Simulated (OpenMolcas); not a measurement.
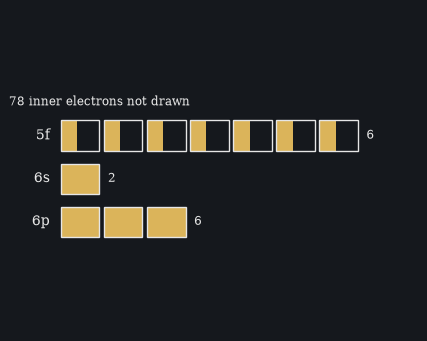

*The outer shells of the leading configuration of the lowest level: a box for each of the 2l + 1 orbitals, shaded by the share of the shell that is filled, with the electron count at the right.*

# Cm⁴⁺ complex: multiconfigurational calculation (part 1 of 2)

Cm⁴⁺ with 6 ligands (Cl; octahedron, 2.61 Å), neutralised by 6 outer point charges of +0.33 e, whose field is part of the energies. Computed at this level: state-averaged CASSCF, active space 6 electrons in the shell 5f, basis ANO-RCC-VDZP on the metal and ANO-RCC-VDZP on the ligands, DKH2 scalar Hamiltonian, spin-orbit coupling by RASSI with atomic mean-field integrals (OpenMolcas).

**Input**
```
&GATEWAY
Coord
7

Cm 0.0 0.0 0.0
Cl 2.610000 0.000000 0.000000
Cl 0.000000 2.610000 0.000000
Cl -2.610000 0.000000 0.000000
Cl 0.000000 -2.610000 0.000000
Cl 0.000000 0.000000 2.610000
Cl 0.000000 0.000000 -2.610000
Basis=Cm.ANO-RCC-VDZP,Cl.ANO-RCC-VDZP
Group=XYZ
NoMove
AngMom=0.0 0.0 0.0
AMFI
RICD
XField
3 Angstrom 0
5.210000 0.000000 0.000000 0.333333
0.000000 5.210000 0.000000 0.333333
0.000000 0.000000 5.210000 0.333333
&SEWARD
&RASSCF
FileOrb=start.orb
Symmetry=1
Spin=7
nActEl=6 0 0
Inactive=48 49
Ras2=0 7
CIRoot=7 7 1
SDav=7
CIMx=300
Iter=150 100
PrWF=0.3
OrbListing=Nothing
MaxOrb=0
LevShft=1.0
>>> COPY $Project.JobIph JOB001
&RASSCF
FileOrb=start.orb
Symmetry=1
Spin=5
nActEl=6 0 0
Inactive=48 49
Ras2=0 7
CIRoot=140 140 1
SDav=140
CIMx=300
Iter=150 100
PrWF=0.3
OrbListing=Nothing
MaxOrb=0
CIOnly
LevShft=1.0
>>> COPY $Project.JobIph JOB002
&RASSCF
FileOrb=start.orb
Symmetry=1
Spin=3
nActEl=6 0 0
Inactive=48 49
Ras2=0 7
CIRoot=162 162 1
SDav=588
CIMx=300
Iter=150 100
PrWF=0.3
OrbListing=Nothing
MaxOrb=0
CIOnly
LevShft=1.0
>>> COPY $Project.JobIph JOB003
&RASSCF
FileOrb=start.orb
Symmetry=1
Spin=1
nActEl=6 0 0
Inactive=48 49
Ras2=0 7
CIRoot=162 162 1
SDav=490
CIMx=300
Iter=150 100
PrWF=0.3
OrbListing=Nothing
MaxOrb=0
CIOnly
LevShft=1.0
>>> COPY $Project.JobIph JOB004
&RASSI
NrOfJobIphs=3 7 88 73
1 2 3 4 5 6 7
1 2 3 4 5 6 7 8 9 10 11 12 13 14 15 16 17 18 19 20 21 22 23 24 25 26 27
28 29 30 31 32 33 34 35 36 37 38 39 40 41 42 43 44 45 46 47 48 49 50 51
52 53 54 55 56 57 58 59 60 61 62 63 64 65 66 67 68 69 70 71 72 73 74 75
76 77 78 79 80 81 82 83 84 85 86 87 88
1 2 3 4 5 6 7 8 9 10 11 12 13 14 15 16 17 18 19 20 21 22 23 24 25 26 27
28 29 30 31 32 33 34 35 36 37 38 39 40 41 42 43 44 45 46 47 48 49 50 51
52 53 54 55 56 57 58 59 60 61 62 63 64 65 66 67 68 69 70 71 72 73
IphNames
JOB001
JOB002
JOB003
EJob
SpinOrbit
DIPRint=1.0
SOCoupling=1000.0
Subsets=2
Property=9
'ANGMOM' 1 'ANGMOM' 2 'ANGMOM' 3 'MLTPL  1' 1 'MLTPL  1' 2 'MLTPL  1' 3
'AMFI' 1 'AMFI' 2 'AMFI' 3
SOProperty=3
'ANGMOM' 1 'ANGMOM' 2 'ANGMOM' 3
```

The file start.orb holds starting orbitals from an earlier step. A driver script formed the levels outside the program, from RASSI's spin-orbit matrix and the active-space energies, averaged over the components of each term or state.

Command:
```bash
OMP_NUM_THREADS=1 MOLCAS_MEM=2457 MOLCAS_PROJECT=a pymolcas a.inp > a.log  # once for each step of the input, in one work folder
```

**Output (extracts)**
```
--- SEWARD ---
Basis set label: CM.ANO-RCC...8S7P5D3F1G.

      Electronic valence basis set:
      ------------------
      Associated Effective Charge  96.000000 au
      Associated Actual Charge     96.000000 au
      Nuclear Model: Point charge

      Shell  nPrim  nBasis  Cartesian Spherical Contaminant
         s      26       8        X
         p      23       7        X
         d      17       5                 X
         f      13       3                 X
         g       5       1                 X
                  Relativistic Douglas-Kroll-Hess integrals:
                    - DKH order of Hamiltonian: 2
                    - DKH order of Properties : 0
                  Atomic mean-field integrals
--- RASSCF ---
Wave function specifications:
      -----------------------------

      Number of closed shell electrons         194
      Number of electrons in active shells       6
      Max number of holes in RAS1 space          0
      Max nr of electrons in RAS3 space          0
      Number of inactive orbitals               97
      Number of active orbitals                  7
      Number of secondary orbitals              88
      Spin quantum number                      3.0
      State symmetry                             1
Orbital specifications:
      -----------------------

      Symmetry species                           1   2
                                                ag  au
      Frozen orbitals                            0   0
      Inactive orbitals                         48  49
      Active orbitals                            0   7
      RAS1 orbitals                              0   0
      RAS2 orbitals                              0   7
      RAS3 orbitals                              0   0
      Secondary orbitals                        48  40
      Deleted orbitals                           0   0
      Number of basis functions                 96  96
      Number of CSFs                             7
      Number of root(s) required                 7
      Iter CI   SX   CI       RASSCF       Energy    max ROT     max BLB   max BLB  Level Ln srch  Step   QN
          iter iter root      energy       change     param      element    value   shift minimum  type update
 Nr of preliminary CI iterations:   1
      Total energies have been shifted. Add               -33000.00 au
        1   1    9    0  -956.75834700    0.00E+00   6.48E-02   21  63 1  3.25E-01*  1.43   0.00    SX    NO
        2   1    9    0  -957.31873884   -5.60E-01*  5.94E-02   48  60 1  2.14E-01*  1.08   0.00    SX    NO
        3   1    9    0  -957.50394547   -1.85E-01* -3.90E-02   48  60 1  1.32E-01*  0.96   0.00    SX    NO
        4   1    9    0  -957.56064344   -5.67E-02* -2.22E-02   48  60 1  7.24E-02*  0.89   0.00    SX    NO
        5   1    9    0  -957.57841105   -1.78E-02* -2.22E-02   48  60 1  3.94E-02*  0.86   2.15    LS   YES
        6   1    9    0  -957.58565101   -7.24E-03*  5.26E-03   27  64 2 -1.15E-02*  0.83   1.15    QN   YES
        7   1    8    0  -957.58731729   -1.67E-03* -2.99E-03   27  64 2 -6.14E-03*  0.83   1.58    LS   YES
        8   1    8    0  -957.58757855   -2.61E-04*  1.26E-03   42  60 1  3.76E-03*  0.83   1.03    QN   YES
        9   1    8    0  -957.58775573   -1.77E-04*  6.83E-04   26  63 1 -1.76E-03*  0.83   1.55    LS   YES
       10   1    8    0  -957.58778095   -2.52E-05*  6.87E-04   17  65 1  2.57E-03*  0.83   1.01    QN   YES
       11   1    7    0  -957.58780836   -2.74E-05*  6.18E-04   39  59 1 -7.81E-04*  0.83   1.42    QN   YES
       12   1    7    0  -957.58781555   -7.19E-06* -1.92E-04   48  60 1 -4.57E-04*  0.83   1.13    QN   YES
       13   1    6    0  -957.58781670   -1.15E-06*  1.24E-04   48  60 1 -2.41E-04*  0.83   1.65    LS   YES
       14   1    6    0  -957.58781691   -2.09E-07*  5.26E-05   17  65 1 -1.53E-04*  0.83   1.00    QN   YES
       15   1    6    0  -957.58781712   -2.09E-07*  2.49E-05   48  60 1 -6.17E-05   0.83   1.47    LS   YES
       16   1    6    0  -957.58781714   -2.43E-08*  2.25E-05   20  68 1  8.26E-05   0.83   1.01    QN   YES
       17   1    5    0  -957.58781717   -2.80E-08* -2.31E-05   18  66 1  2.45E-05   0.83   1.85    QN   YES
       18   1    5    0  -957.58781718   -1.22E-08*  5.78E-06   17  65 1 -9.77E-06   0.83   1.11    QN   YES
       19   1    4    0  -957.58781718   -1.03E-09  -6.59E-06   26  69 1  5.85E-06   0.83   1.71    QN   YES
      Convergence after 19 iterations
       20   1    4    0  -957.58781718   -2.84E-10  -6.59E-06   26  69 1  2.38E-06   0.83   1.71    QN   YES
      Natural orbitals and occupation numbers for root  1
      sym 2:   0.000000   1.000000   1.000000   1.000000   1.000000   1.000000   1.000000
      Natural orbitals and occupation numbers for root  2
      sym 2:   1.000000   1.000000   1.000000   1.000000   1.000000   1.000000  -0.000000
      Natural orbitals and occupation numbers for root  3
      sym 2:   1.000000   1.000000   1.000000   0.000000   1.000000   1.000000   1.000000
::    RASSCF root number  1 Total energy: -33957.59296394
::    RASSCF root number  2 Total energy: -33957.59296394
::    RASSCF root number  3 Total energy: -33957.59296394
::    RASSCF root number  4 Total energy: -33957.58454961
::    RASSCF root number  5 Total energy: -33957.58454961
::    RASSCF root number  6 Total energy: -33957.58454961
::    RASSCF root number  7 Total energy: -33957.58217965
--- RASSCF ---
Wave function specifications:
      -----------------------------

      Number of closed shell electrons         194
      Number of electrons in active shells       6
      Max number of holes in RAS1 space          0
      Max nr of electrons in RAS3 space          0
      Number of inactive orbitals               97
      Number of active orbitals                  7
      Number of secondary orbitals              88
      Spin quantum number                      2.0
      State symmetry                             1
Orbital specifications:
      -----------------------

      Symmetry species                           1   2
                                                ag  au
      Frozen orbitals                            0   0
      Inactive orbitals                         48  49
      Active orbitals                            0   7
      RAS1 orbitals                              0   0
      RAS2 orbitals                              0   7
      RAS3 orbitals                              0   0
      Secondary orbitals                        48  40
      Deleted orbitals                           0   0
      Number of basis functions                 96  96
      Number of CSFs                           140
      Number of root(s) required               140
      Iter CI   SX   CI       RASSCF       Energy    max ROT     max BLB   max BLB  Level Ln srch  Step   QN
          iter iter root      energy       change     param      element    value   shift minimum  type update
 Nr of preliminary CI iterations:   1
        1   1    0    0-33957.41740633    0.00E+00   0.00E+00   51  58 2 -1.30E-02*  0.00   0.00    SX    NO
      Natural orbitals and occupation numbers for root  1
      sym 2:   0.689202   0.867546   1.012655   0.803350   1.014274   0.917692   0.695281
      Natural orbitals and occupation numbers for root  2
      sym 2:   0.689242   0.868370   1.013929   0.695016   0.917989   1.012612   0.802842
      Natural orbitals and occupation numbers for root  3
      sym 2:   0.694049   0.863575   1.014608   0.692502   0.915659   1.014825   0.804782
::    RASSCF root number  1 Total energy: -33957.50253666
::    RASSCF root number  2 Total energy: -33957.50253666
::    RASSCF root number  3 Total energy: -33957.50253666
::    RASSCF root number  4 Total energy: -33957.49958369
::    RASSCF root number  5 Total energy: -33957.49958369
::    RASSCF root number  6 Total energy: -33957.49506925
::    RASSCF root number  7 Total energy: -33957.49506925
::    RASSCF root number  8 Total energy: -33957.49506925
::    RASSCF root number  9 Total energy: -33957.49432117
::    RASSCF root number 10 Total energy: -33957.49432117
::    RASSCF root number 11 Total energy: -33957.49334874
::    RASSCF root number 12 Total energy: -33957.49334874
::    RASSCF root number 13 Total energy: -33957.49334874
::    RASSCF root number 14 Total energy: -33957.49067211
::    RASSCF root number 15 Total energy: -33957.49067211
::    RASSCF root number 16 Total energy: -33957.49067211
::    RASSCF root number 17 Total energy: -33957.48709664
::    RASSCF root number 18 Total energy: -33957.48705078
::    RASSCF root number 19 Total energy: -33957.48705078
::    RASSCF root number 20 Total energy: -33957.48705078
::    RASSCF root number 21 Total energy: -33957.48685254
::    RASSCF root number 22 Total energy: -33957.48685254
::    RASSCF root number 23 Total energy: -33957.48363092
::    RASSCF root number 24 Total energy: -33957.48363092
::    RASSCF root number 25 Total energy: -33957.48354718
::    RASSCF root number 26 Total energy: -33957.48354718
::    RASSCF root number 27 Total energy: -33957.48354718
::    RASSCF root number 28 Total energy: -33957.48335372
::    RASSCF root number 29 Total energy: -33957.48032831
::    RASSCF root number 30 Total energy: -33957.48032831
--- RASSCF ---
Wave function specifications:
      -----------------------------

      Number of closed shell electrons         194
      Number of electrons in active shells       6
      Max number of holes in RAS1 space          0
      Max nr of electrons in RAS3 space          0
      Number of inactive orbitals               97
      Number of active orbitals                  7
      Number of secondary orbitals              88
      Spin quantum number                      1.0
      State symmetry                             1
Orbital specifications:
      -----------------------

      Symmetry species                           1   2
                                                ag  au
      Frozen orbitals                            0   0
      Inactive orbitals                         48  49
      Active orbitals                            0   7
      RAS1 orbitals                              0   0
      RAS2 orbitals                              0   7
      RAS3 orbitals                              0   0
      Secondary orbitals                        48  40
      Deleted orbitals                           0   0
      Number of basis functions                 96  96
      Number of CSFs                           588
      Number of root(s) required               162
      Iter CI   SX   CI       RASSCF       Energy    max ROT     max BLB   max BLB  Level Ln srch  Step   QN
          iter iter root      energy       change     param      element    value   shift minimum  type update
 Nr of preliminary CI iterations:   1
        1   1    0    0-33957.40926382    0.00E+00   0.00E+00   51  58 2 -1.73E-02*  0.00   0.00    SX    NO
      Natural orbitals and occupation numbers for root  1
      sym 2:   0.354371   0.437706   1.433801   0.560969   1.303039   1.387543   0.522570
      Natural orbitals and occupation numbers for root  2
      sym 2:   0.523825   0.449052   1.419992   0.353079   1.387776   1.316699   0.549576
      Natural orbitals and occupation numbers for root  3
      sym 2:   0.356213   0.425712   1.285377   0.518768   1.443834   1.395053   0.575043
::    RASSCF root number  1 Total energy: -33957.43003306
::    RASSCF root number  2 Total energy: -33957.43003306
::    RASSCF root number  3 Total energy: -33957.43003306
::    RASSCF root number  4 Total energy: -33957.42903891
::    RASSCF root number  5 Total energy: -33957.42903891
::    RASSCF root number  6 Total energy: -33957.42846923
::    RASSCF root number  7 Total energy: -33957.42846923
::    RASSCF root number  8 Total energy: -33957.42846923
::    RASSCF root number  9 Total energy: -33957.42831384
::    RASSCF root number 10 Total energy: -33957.42831384
::    RASSCF root number 11 Total energy: -33957.42831384
::    RASSCF root number 12 Total energy: -33957.42830246
::    RASSCF root number 13 Total energy: -33957.42803336
::    RASSCF root number 14 Total energy: -33957.42803336
::    RASSCF root number 15 Total energy: -33957.42803336
::    RASSCF root number 16 Total energy: -33957.42779282
::    RASSCF root number 17 Total energy: -33957.42779282
::    RASSCF root number 18 Total energy: -33957.42779282
::    RASSCF root number 19 Total energy: -33957.42734219
::    RASSCF root number 20 Total energy: -33957.42734219
::    RASSCF root number 21 Total energy: -33957.42734219
::    RASSCF root number 22 Total energy: -33957.42588712
::    RASSCF root number 23 Total energy: -33957.42588712
::    RASSCF root number 24 Total energy: -33957.42550696
::    RASSCF root number 25 Total energy: -33957.42550696
::    RASSCF root number 26 Total energy: -33957.42550696
::    RASSCF root number 27 Total energy: -33957.42476426
::    RASSCF root number 28 Total energy: -33957.42357108
::    RASSCF root number 29 Total energy: -33957.42357108
::    RASSCF root number 30 Total energy: -33957.42357108
--- RASSCF ---
Wave function specifications:
      -----------------------------

      Number of closed shell electrons         194
      Number of electrons in active shells       6
      Max number of holes in RAS1 space          0
      Max nr of electrons in RAS3 space          0
      Number of inactive orbitals               97
      Number of active orbitals                  7
      Number of secondary orbitals              88
      Spin quantum number                      0.0
      State symmetry                             1
Orbital specifications:
      -----------------------

      Symmetry species                           1   2
                                                ag  au
      Frozen orbitals                            0   0
      Inactive orbitals                         48  49
      Active orbitals                            0   7
      RAS1 orbitals                              0   0
      RAS2 orbitals                              0   7
      RAS3 orbitals                              0   0
      Secondary orbitals                        48  40
      Deleted orbitals                           0   0
      Number of basis functions                 96  96
      Number of CSFs                           490
      Number of root(s) required               162
      Iter CI   SX   CI       RASSCF       Energy    max ROT     max BLB   max BLB  Level Ln srch  Step   QN
          iter iter root      energy       change     param      element    value   shift minimum  type update
 Nr of preliminary CI iterations:   1
        1   1    0    0-33957.36843294    0.00E+00   0.00E+00   51  58 2 -2.01E-02*  0.00   0.00    SX    NO
      Natural orbitals and occupation numbers for root  1
      sym 2:   0.343370   0.387762   1.527376   0.343370   1.527376   1.527376   0.343370
      Natural orbitals and occupation numbers for root  2
      sym 2:   0.049158   0.663416   1.320653   0.603977   1.378786   1.351388   0.632622
      Natural orbitals and occupation numbers for root  3
      sym 2:   0.049243   0.603494   1.379156   0.663823   1.320157   1.351516   0.632611
::    RASSCF root number  1 Total energy: -33957.40022534
::    RASSCF root number  2 Total energy: -33957.39931618
::    RASSCF root number  3 Total energy: -33957.39931618
::    RASSCF root number  4 Total energy: -33957.39931618
::    RASSCF root number  5 Total energy: -33957.39861919
::    RASSCF root number  6 Total energy: -33957.39861919
::    RASSCF root number  7 Total energy: -33957.39594981
::    RASSCF root number  8 Total energy: -33957.39594981
::    RASSCF root number  9 Total energy: -33957.39594981
::    RASSCF root number 10 Total energy: -33957.39592775
::    RASSCF root number 11 Total energy: -33957.39522948
::    RASSCF root number 12 Total energy: -33957.39522948
::    RASSCF root number 13 Total energy: -33957.39522948
::    RASSCF root number 14 Total energy: -33957.39516073
::    RASSCF root number 15 Total energy: -33957.39276068
::    RASSCF root number 16 Total energy: -33957.39276068
::    RASSCF root number 17 Total energy: -33957.39276068
::    RASSCF root number 18 Total energy: -33957.39219105
::    RASSCF root number 19 Total energy: -33957.39187026
::    RASSCF root number 20 Total energy: -33957.39187026
::    RASSCF root number 21 Total energy: -33957.39187026
::    RASSCF root number 22 Total energy: -33957.39177591
::    RASSCF root number 23 Total energy: -33957.39177591
::    RASSCF root number 24 Total energy: -33957.39177591
::    RASSCF root number 25 Total energy: -33957.39129172
::    RASSCF root number 26 Total energy: -33957.39129172
::    RASSCF root number 27 Total energy: -33957.39129172
::    RASSCF root number 28 Total energy: -33957.39124218
::    RASSCF root number 29 Total energy: -33957.39118830
::    RASSCF root number 30 Total energy: -33957.39118830
```

(Continued in part 2.) Outcome of the run: converged.

Time and hardware: the OpenMolcas run behind this (7 atoms in its input) took 2.6 min of wall time on one thread of Arm Neoverse V2. The host was shared, so the time is rough.
